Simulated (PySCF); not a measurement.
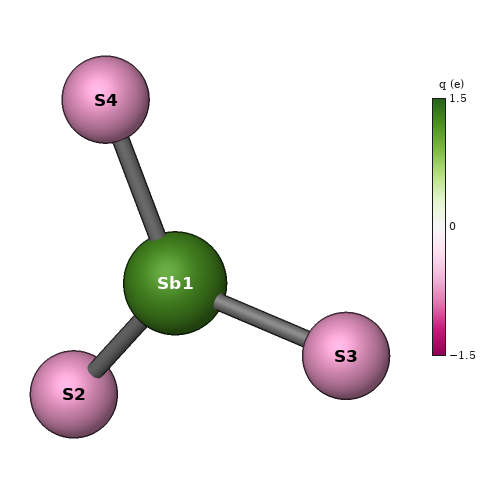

Atoms are coloured by their atomic polar tensor charges. State: charge −1, singlet. Computed geometry: PBE0/def2-SVPD with core potentials optimisation. Properties computed with RKS-based PBE0, Sb def2-SVPD with ECP28, S def2-SVPD; scalar-relativistic core potentials; density fitting (PySCF 2.14.0).

Give the atomic polar tensor charges atom by atom.

```csv
atom,value (e)
Sb1,1.26
S2,−0.75
S3,−0.75
S4,−0.75
```

Cost: the PySCF run behind this (4 atoms in its input) took 32 s of wall time on 4 threads (processor not recorded).
